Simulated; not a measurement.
# SnGeTe2: how the settings move a single-point run

Question: which choices in the input matter for SnGeTe2? The cell is built on a prototype (ordering on rocksalt) and needn't be the phase found in nature.

Method: reference: DFT, r2SCAN, plane waves, PAW.

1 further run of the same task is left out (it didn't finish). Runs told in other sessions of the task aren't counted.

### Step 1. The starting structure

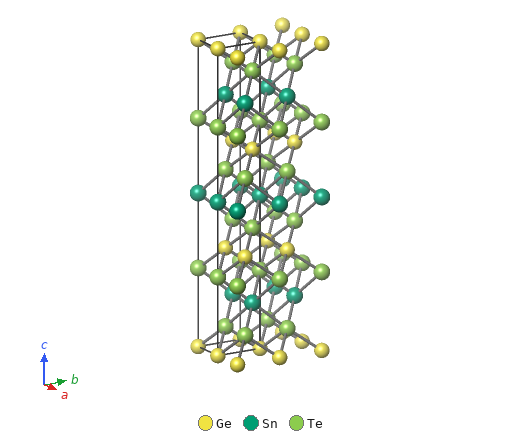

Start, viewed slightly off an axis; germanium yellow, tin teal, tellurium green. 2×2×1 cells are drawn. Atoms on the faces are drawn again on the opposite ones. The cell drawn here is the conventional one.

As a file:

```
CELL_PARAMETERS angstrom
2.18097 1.25918 7.14793
-2.18097 1.25918 7.14793
0.00000 -2.51836 7.14793
ATOMIC_POSITIONS crystal
Ge 0.00000 0.00000 0.00000
Sn 0.50000 0.50000 0.50000
Te 0.25579 0.25579 0.25579
Te 0.74421 0.74421 0.74421
```

### Step 2. Baseline

input.yaml reads:

```yaml
crystal:
  lattice:
    - [2.1809661068, 1.2591813688, 7.1479258323]
    - [-2.1809661068, 1.2591813688, 7.1479258323]
    - [0.0, -2.5183627377, 7.1479258323]
  atoms:
    - { symbol: Ge, position: [1.0, 0.0, 0.0] }
    - { symbol: Sn, position: [0.5, 0.5, 0.5] }
    - { symbol: Te, position: [0.2557924929, 0.2557924929, 0.2557924929] }
    - { symbol: Te, position: [0.7442075071, 0.7442075071, 0.7442075071] }
kpoints:
  mp_grid: { grid: [6, 6, 6] }
hamiltonian:
  xc: r2scan
scf:
  occupations: { method: fixed }
  n_extra_bands: 5
output:
  forces: true
  stress: true
  eigenvalues: true
```

Started as:

```bash
dft run input.yaml --threads 4 --pin off --max-ram 3686MiB --backend cpu --events-out ev --progress --plain --runs-dir out
```

The log of the run, cut to the lines that bear on the results:

```text
Warning: RAYON_NUM_THREADS=4 ignored (pool sized by the plan → 4); use --threads N
[...]
scf.n_extra_bands = 5 over 30 filled bands (N_el = 60.0): the run solves 35 bands
[...]
Pseudopotentials: kind: paw
Pseudopotential: Ge, paw, valence charge 14, recommended cutoff 500 eV (meta_gga), Ge.paw
Pseudopotential: Sn, paw, valence charge 14, recommended cutoff 500 eV (meta_gga), Sn.paw
Pseudopotential: Te, paw, valence charge 16, recommended cutoff 500 eV (meta_gga), Te.paw
Functional definition: r2SCAN
[...]
Crystal: 4 atoms, lattice volume = 117.779 Å³
Basis set: ecut = 500 eV, 2961 PW (Γ), FFT grids on a1−a3, a2−a3, a3, exchange–correlation on 128×128×240 points (64 copies of the dense FFT grid, shifted against one another)
Bands: 35, of which v1, the nominal top of the filled ones, is band 30 counted from 1 (29 counted from 0)
Symmetry: 12 space group operations
Space group: R-3m (ITA 166), of the structure as read, at distance tolerance 4.9e-5 Å
k-points: 32 of 216
[...]
SCF iter   1: F=—  HF=-24331.652090 eV  |F-HF|=—  |Δ(HF+E_count)|=         —  Δρ=3.78e-3  dr2=1.19e-2  dr2_τ=1.22e-3  ethr=1.77e-3  ⟨swp⟩=5.0  Hψ=3879  notcnv=0  defer=86
[...]
SCF iter   7: F=-24331.670544 eV  HF=-24331.670544 eV  |F-HF|=6.38e-9  |Δ(HF+E_count)|=   2.24e-8  Δρ=3.62e-6  dr2=2.18e-8  dr2_τ=1.85e-10  ethr=1.67e-10  ⟨swp⟩=11.3  Hψ=5673  notcnv=0
[...]
SCF converged after 7 iterations
Free energy (F): -24331.670544 eV
[...]
E sigma→0 (E₀):  -24331.670544 eV
Fermi energy:    9.368371 eV
[...]
--- Forces (eV/Å), atoms counted from 1 ---
  atom   1  Ge     0.00000000     0.00000000     0.00000000
  atom   2  Sn     0.00000000     0.00000000     0.00000000
  atom   3  Te     0.00000000    -0.00000000     0.00112639
  atom   4  Te     0.00000000     0.00000000    -0.00112639
[...]
--- Stress (GPa, compression-positive) ---
       -0.003281       0.000000       0.000000
        0.000000      -0.003281       0.000000
        0.000000       0.000000      -0.008968
  P = ⅓ Tr σ = -0.0052 GPa (-0.052 kbar)
--- Band table (eV; the first three rows and the last of 32) ---
[...]
```

Wall time 9.6 s (4 threads of Arm Neoverse N1, shared host); peak memory 0.76 GiB.

### Step 3. Changing settings: mp_grid.grid [4, 4, 4]

input.yaml, as its differences from that of step 2:

```diff
@@ -11,3 +11,3 @@
 kpoints:
-  mp_grid: { grid: [6, 6, 6] }
+  mp_grid: { grid: [4, 4, 4] }
 hamiltonian:
```

Started as:

```bash
dft run input.yaml --threads 4 --pin off --max-ram 3686MiB --backend cpu --events-out ev --progress --plain --runs-dir out
```

The log of the run, cut to the lines that bear on the results:

```text
Warning: RAYON_NUM_THREADS=4 ignored (pool sized by the plan → 4); use --threads N
[...]
scf.n_extra_bands = 5 over 30 filled bands (N_el = 60.0): the run solves 35 bands
[...]
[... 5 set-up lines as earlier in the session ...]
[...]
Crystal: 4 atoms, lattice volume = 117.779 Å³
Basis set: ecut = 500 eV, 2961 PW (Γ), FFT grids on a1−a3, a2−a3, a3, exchange–correlation on 128×128×240 points (64 copies of the dense FFT grid, shifted against one another)
Bands: 35, of which v1, the nominal top of the filled ones, is band 30 counted from 1 (29 counted from 0)
[... 1 set-up line as earlier in the session ...]
[...]
k-points: 13 of 64
[...]
SCF iter   1: F=—  HF=-24331.636464 eV  |F-HF|=—  |Δ(HF+E_count)|=         —  Δρ=3.77e-3  dr2=1.42e-2  dr2_τ=1.22e-3  ethr=1.77e-3  ⟨swp⟩=5.0  Hψ=1581  notcnv=0  defer=29
[...]
SCF iter   7: F=-24331.653955 eV  HF=-24331.653955 eV  |F-HF|=1.73e-9  |Δ(HF+E_count)|=   5.41e-8  Δρ=3.93e-6  dr2=2.05e-8  dr2_τ=2.37e-10  ethr=1.67e-10  ⟨swp⟩=11.2  Hψ=2196  notcnv=0
[...]
SCF converged after 7 iterations
Free energy (F): -24331.653955 eV
[...]
E sigma→0 (E₀):  -24331.653955 eV
Fermi energy:    9.364808 eV
[...]
--- Forces (eV/Å), atoms counted from 1 ---
  atom   1  Ge     0.00000000    -0.00000000     0.00000000
  atom   2  Sn     0.00000000     0.00000000    -0.00000000
  atom   3  Te     0.00000000    -0.00000000     0.03176608
  atom   4  Te     0.00000000     0.00000000    -0.03176608
[...]
--- Stress (GPa, compression-positive) ---
        0.192743       0.000000       0.000000
        0.000000       0.192743       0.000000
       -0.000000       0.000000       0.077394
  P = ⅓ Tr σ = 0.1543 GPa (1.543 kbar)
--- Band table (eV; the first three rows and the last of 13) ---
[...]
```

Wall time 5.2 s (4 threads of Arm Neoverse N1, shared host); peak memory 0.73 GiB.

Changing the k-point mesh moves the energy by +4.1 meV/atom, and the largest force goes from 0.00 to 0.03 eV/Å. The energy is not variational in the mesh, so the sign tells nothing. Cost: 5.2 s against 9.6 s.

### Step 4. Changing settings: occupations.method methfessel_paxton, occupations.width 0.2

input.yaml, as its differences from that of step 2:

```diff
@@ -15,3 +15,3 @@
 scf:
-  occupations: { method: fixed }
+  occupations: { method: methfessel_paxton, width: 0.2 }
   n_extra_bands: 5
```

Started as:

```bash
dft run input.yaml --threads 4 --pin off --max-ram 3686MiB --backend cpu --events-out ev --progress --plain --runs-dir out
```

The log of the run, cut to the lines that bear on the results:

```text
Warning: RAYON_NUM_THREADS=4 ignored (pool sized by the plan → 4); use --threads N
[...]
scf.n_extra_bands = 5 over 30 filled bands (N_el = 60.0): the run solves 35 bands
[...]
[... 5 set-up lines as earlier in the session ...]
[...]
Crystal: 4 atoms, lattice volume = 117.779 Å³
Basis set: ecut = 500 eV, 2961 PW (Γ), FFT grids on a1−a3, a2−a3, a3, exchange–correlation on 128×128×240 points (64 copies of the dense FFT grid, shifted against one another)
Bands: 35, of which v1, the nominal top of the filled ones, is band 30 counted from 1 (29 counted from 0)
[... 1 set-up line as earlier in the session ...]
[...]
Free energy (F): -24331.669585 eV
[...]
E sigma→0 (E₀):  -24331.670181 eV
Entropy (-TS):   0.002382 eV (0.596 meV/atom)
Fermi energy:    9.513430 eV
Step filling:    the computed levels leave a gap of 0.2491 eV = 1.2 smearing widths at the electron count; against every level under it full and every level over it empty, smearing changes F+E_penalty+E_count by +0.959 meV and its σ→0 estimate by +0.363 meV
[...]
--- Forces (eV/Å), atoms counted from 1 ---
  atom   1  Ge     0.00000000     0.00000000    -0.00000000
  atom   2  Sn    -0.00000000     0.00000000     0.00000000
  atom   3  Te     0.00000000    -0.00000000     0.00162336
  atom   4  Te     0.00000000     0.00000000    -0.00162336
[...]
--- Stress (GPa, compression-positive) ---
       -0.020394      -0.000000       0.000000
        0.000000      -0.020394      -0.000000
        0.000000      -0.000000       0.020735
  P = ⅓ Tr σ = -0.0067 GPa (-0.067 kbar)
--- Band table (eV; the first three rows and the last of 32) ---
[...]
```

Run time: 9.3 s. Hardware: 4 threads of Arm Neoverse N1, shared host; peak memory 0.75 GiB.

Changing the smearing hardly moves the energy: +0.1 meV/atom.

### Step 5. Changed: preconditioner none

input.yaml, as its differences from that of step 2:

```diff
@@ -17,2 +17,3 @@
   n_extra_bands: 5
+  mixing: { preconditioner: none }
 output:
```

Started as:

```bash
dft run input.yaml --threads 4 --pin off --max-ram 3686MiB --backend cpu --events-out ev --progress --plain --runs-dir out
```

The log of the run, cut to the lines that bear on the results:

```text
Warning: RAYON_NUM_THREADS=4 ignored (pool sized by the plan → 4); use --threads N
[...]
scf.n_extra_bands = 5 over 30 filled bands (N_el = 60.0): the run solves 35 bands
[...]
[... 5 set-up lines as earlier in the session ...]
[...]
Crystal: 4 atoms, lattice volume = 117.779 Å³
Basis set: ecut = 500 eV, 2961 PW (Γ), FFT grids on a1−a3, a2−a3, a3, exchange–correlation on 128×128×240 points (64 copies of the dense FFT grid, shifted against one another)
Bands: 35, of which v1, the nominal top of the filled ones, is band 30 counted from 1 (29 counted from 0)
[... 1 set-up line as earlier in the session ...]
[...]
k-points: 32 of 216
[...]
SCF iter   1: F=—  HF=-24331.652090 eV  |F-HF|=—  |Δ(HF+E_count)|=         —  Δρ=3.78e-3  dr2=1.19e-2  dr2_τ=1.22e-3  ethr=1.77e-3  ⟨swp⟩=5.0  Hψ=3879  notcnv=0  defer=86
[...]
SCF iter   7: F=-24331.670544 eV  HF=-24331.670544 eV  |F-HF|=1.48e-8  |Δ(HF+E_count)|=   5.96e-7  Δρ=6.27e-6  dr2=3.30e-8  dr2_τ=4.34e-10  ethr=1.67e-10  ⟨swp⟩=10.2  Hψ=6119  notcnv=0
[...]
SCF converged after 7 iterations
Free energy (F): -24331.670544 eV
[...]
E sigma→0 (E₀):  -24331.670544 eV
Fermi energy:    9.368407 eV
[...]
--- Forces (eV/Å), atoms counted from 1 ---
  atom   1  Ge     0.00000000     0.00000000     0.00000000
  atom   2  Sn     0.00000000     0.00000000     0.00000000
  atom   3  Te     0.00000000    -0.00000000     0.00109388
  atom   4  Te     0.00000000     0.00000000    -0.00109388
[...]
--- Stress (GPa, compression-positive) ---
       -0.003128      -0.000000      -0.000000
        0.000000      -0.003128       0.000000
        0.000000       0.000000      -0.008847
  P = ⅓ Tr σ = -0.0050 GPa (-0.050 kbar)
--- Band table (eV; the first three rows and the last of 32) ---
[...]
```

It took 10 s on 4 threads of Arm Neoverse N1, shared host; peak memory 0.75 GiB.

Energy and cycle count are those of the reference, so the change (mixing) left the result and the number of cycles as they were.

### Step 6. A further run, with the input changed

input.yaml, as its differences from that of step 2:

```diff
@@ -17,2 +17,4 @@
   n_extra_bands: 5
+  mixing: { beta: 1.0 }
+  max_iter: 52
 output:
```

Started as:

```bash
dft run input.yaml --threads 4 --pin off --max-ram 3686MiB --backend cpu --events-out ev --progress --plain --runs-dir out
```

The log of the run, cut to the lines that bear on the results:

```text
Warning: RAYON_NUM_THREADS=4 ignored (pool sized by the plan → 4); use --threads N
[...]
scf.n_extra_bands = 5 over 30 filled bands (N_el = 60.0): the run solves 35 bands
[...]
[... 5 set-up lines as earlier in the session ...]
[...]
Crystal: 4 atoms, lattice volume = 117.779 Å³
Basis set: ecut = 500 eV, 2961 PW (Γ), FFT grids on a1−a3, a2−a3, a3, exchange–correlation on 128×128×240 points (64 copies of the dense FFT grid, shifted against one another)
Bands: 35, of which v1, the nominal top of the filled ones, is band 30 counted from 1 (29 counted from 0)
[... 1 set-up line as earlier in the session ...]
[...]
k-points: 32 of 216
[...]
SCF iter   1: F=—  HF=-24331.652090 eV  |F-HF|=—  |Δ(HF+E_count)|=         —  Δρ=3.78e-3  dr2=1.19e-2  dr2_τ=1.22e-3  ethr=1.77e-3  ⟨swp⟩=5.0  Hψ=3879  notcnv=0  defer=86
[...]
SCF iter   7: F=-24331.670544 eV  HF=-24331.670544 eV  |F-HF|=5.61e-9  |Δ(HF+E_count)|=   7.74e-8  Δρ=4.84e-6  dr2=4.53e-8  dr2_τ=6.53e-10  ethr=1.67e-10  ⟨swp⟩=11.3  Hψ=5878  notcnv=0
[...]
SCF converged after 7 iterations
Free energy (F): -24331.670544 eV
[...]
E sigma→0 (E₀):  -24331.670544 eV
Fermi energy:    9.368363 eV
[...]
--- Forces (eV/Å), atoms counted from 1 ---
  atom   1  Ge     0.00000000     0.00000000    -0.00000000
  atom   2  Sn    -0.00000000     0.00000000    -0.00000000
  atom   3  Te     0.00000000    -0.00000000     0.00112082
  atom   4  Te     0.00000000     0.00000000    -0.00112082
[...]
--- Stress (GPa, compression-positive) ---
       -0.003106       0.000000       0.000000
        0.000000      -0.003106       0.000000
        0.000000       0.000000      -0.008780
  P = ⅓ Tr σ = -0.0050 GPa (-0.050 kbar)
--- Band table (eV; the first three rows and the last of 32) ---
[...]
```

It took 9.9 s on 4 threads of Arm Neoverse N1, shared host; peak memory 0.76 GiB.

### Step 7. Can this result be trusted?

The run converged and reported no error. Convergence says nothing about whether the input makes sense.

Look at the input: scf.mixing.beta is 1.0. The risk: mixing too aggressive. Here it converged all the same; such a setting changes the road, not the converged state.

To undo it: delete scf.mixing.beta (the default then holds).

Energy and cycle count are those of the reference, so the change (mixing) left the result and the number of cycles as they were.

### Step 8. Variant: n_extra_bands 1

input.yaml, as its differences from that of step 2:

```diff
@@ -16,3 +16,3 @@
   occupations: { method: fixed }
-  n_extra_bands: 5
+  n_extra_bands: 1
 output:
```

Started as:

```bash
dft run input.yaml --threads 4 --pin off --max-ram 3686MiB --backend cpu --events-out ev --progress --plain --runs-dir out
```

The log of the run, cut to the lines that bear on the results:

```text
Warning: RAYON_NUM_THREADS=4 ignored (pool sized by the plan → 4); use --threads N
[...]
scf.n_extra_bands = 1 over 30 filled bands (N_el = 60.0): the run solves 31 bands
[...]
[... 5 set-up lines as earlier in the session ...]
[...]
Crystal: 4 atoms, lattice volume = 117.779 Å³
Basis set: ecut = 500 eV, 2961 PW (Γ), FFT grids on a1−a3, a2−a3, a3, exchange–correlation on 128×128×240 points (64 copies of the dense FFT grid, shifted against one another)
Bands: 31, of which v1, the nominal top of the filled ones, is band 30 counted from 1 (29 counted from 0)
[... 1 set-up line as earlier in the session ...]
[...]
k-points: 32 of 216
[...]
SCF iter   1: F=—  HF=-24331.652094 eV  |F-HF|=—  |Δ(HF+E_count)|=         —  Δρ=3.78e-3  dr2=1.17e-2  dr2_τ=1.21e-3  ethr=1.77e-3  ⟨swp⟩=5.0  Hψ=3508  notcnv=0
[...]
SCF iter   7: F=-24331.670544 eV  HF=-24331.670544 eV  |F-HF|=1.16e-10  |Δ(HF+E_count)|=   1.08e-8  Δρ=4.63e-6  dr2=3.03e-8  dr2_τ=3.75e-10  ethr=1.67e-10  ⟨swp⟩=5.1  Hψ=3977  notcnv=0
[...]
SCF converged after 7 iterations
Free energy (F): -24331.670544 eV
[...]
E sigma→0 (E₀):  -24331.670544 eV
Fermi energy:    9.368362 eV
[...]
--- Forces (eV/Å), atoms counted from 1 ---
  atom   1  Ge     0.00000000     0.00000000     0.00000000
  atom   2  Sn     0.00000000     0.00000000    -0.00000000
  atom   3  Te     0.00000000    -0.00000000     0.00112333
  atom   4  Te     0.00000000     0.00000000    -0.00112333
[...]
--- Stress (GPa, compression-positive) ---
       -0.003227       0.000000       0.000000
        0.000000      -0.003227       0.000000
        0.000000       0.000000      -0.008905
  P = ⅓ Tr σ = -0.0051 GPa (-0.051 kbar)
--- Band table (eV; the first three rows and the last of 32) ---
[...]
```

It took 8.7 s on 4 threads of Arm Neoverse N1, shared host; peak memory 0.74 GiB.

Energy and cycle count are those of the reference, so the change (band count) left the result and the number of cycles as they were.

### Step 9. Changed: mixing.ndim 1

input.yaml, as its differences from that of step 2:

```diff
@@ -17,2 +17,4 @@
   n_extra_bands: 5
+  mixing: { ndim: 1 }
+  max_iter: 65
 output:
```

Started as:

```bash
dft run input.yaml --threads 4 --pin off --max-ram 3686MiB --backend cpu --events-out ev --progress --plain --runs-dir out
```

The log of the run, cut to the lines that bear on the results:

```text
Warning: RAYON_NUM_THREADS=4 ignored (pool sized by the plan → 4); use --threads N
[...]
scf.n_extra_bands = 5 over 30 filled bands (N_el = 60.0): the run solves 35 bands
[...]
[... 5 set-up lines as earlier in the session ...]
[...]
Crystal: 4 atoms, lattice volume = 117.779 Å³
Basis set: ecut = 500 eV, 2961 PW (Γ), FFT grids on a1−a3, a2−a3, a3, exchange–correlation on 128×128×240 points (64 copies of the dense FFT grid, shifted against one another)
Bands: 35, of which v1, the nominal top of the filled ones, is band 30 counted from 1 (29 counted from 0)
[... 1 set-up line as earlier in the session ...]
[...]
k-points: 32 of 216
[...]
SCF iter   1: F=—  HF=-24331.652090 eV  |F-HF|=—  |Δ(HF+E_count)|=         —  Δρ=3.78e-3  dr2=1.19e-2  dr2_τ=1.22e-3  ethr=1.77e-3  ⟨swp⟩=5.0  Hψ=3879  notcnv=0  defer=86
[...]
SCF iter  19: F=-24331.670544 eV  HF=-24331.670544 eV  |F-HF|=1.33e-9  |Δ(HF+E_count)|=   1.93e-9  Δρ=1.38e-6  dr2=2.79e-9  dr2_τ=2.94e-11  ethr=9.77e-12  ⟨swp⟩=8.2  Hψ=4408  notcnv=0
[...]
SCF converged after 19 iterations
Free energy (F): -24331.670544 eV
[...]
E sigma→0 (E₀):  -24331.670544 eV
Fermi energy:    9.368383 eV
[...]
--- Forces (eV/Å), atoms counted from 1 ---
  atom   1  Ge     0.00000000     0.00000000     0.00000000
  atom   2  Sn    -0.00000000     0.00000000     0.00000000
  atom   3  Te     0.00000000    -0.00000000     0.00113149
  atom   4  Te     0.00000000     0.00000000    -0.00113149
[...]
--- Stress (GPa, compression-positive) ---
       -0.003331       0.000000      -0.000000
        0.000000      -0.003331       0.000000
        0.000000       0.000000      -0.009027
  P = ⅓ Tr σ = -0.0052 GPa (-0.052 kbar)
--- Band table (eV; the first three rows and the last of 32) ---
[...]
```

It took 15 s on 4 threads of Arm Neoverse N1, shared host; peak memory 0.74 GiB.

The changed mixing doesn't alter the result here (within 0.5 meV/atom). Cost: 19 SCF cycles against 7, 15 s against 9.6 s.

### Step 10. All runs together

```csv
run,ending,energy change,pressure (GPa),gap (eV),force (eV/Å),cycles,time
reference,converged,0,0.0,0.25,0.00,7,9.6 s
"1: mp_grid.grid [4, 4, 4]",converged,+4.1 meV/atom,0.2,0.25,0.03,7,5.2 s
"2: occupations.method methfessel_paxton, occupations.width 0.2",converged,+0.1 meV/atom (σ→0),0.0,0.25,0.00,7,9.3 s
3: preconditioner none,converged,0.0 meV/atom,0.0,0.25,0.00,7,10 s
4: mixing.beta 1.0,converged,0.0 meV/atom,0.0,0.25,0.00,7,9.9 s
5: n_extra_bands 1,converged,0.0 meV/atom,0.0,0.25,0.00,7,8.7 s
6: mixing.ndim 1,converged,0.0 meV/atom,0.0,0.25,0.00,19,15 s
```

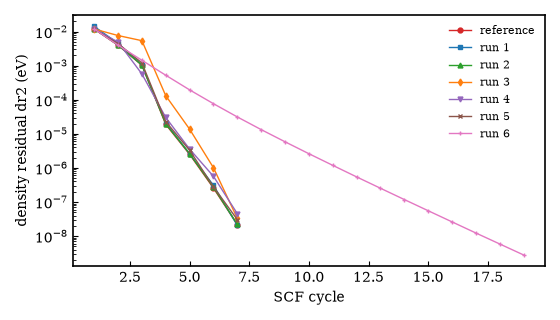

Residual by cycle in the longest SCF loop of each run; runs are numbered as in the table.

**Reading.** Of the variants the dearest is «mixing.ndim 1» (15 s), the cheapest «mp_grid.grid [4, 4, 4]» (5.2 s), on a shared host. The gap of the reference lacks spin-orbit coupling, though the cell holds Te.
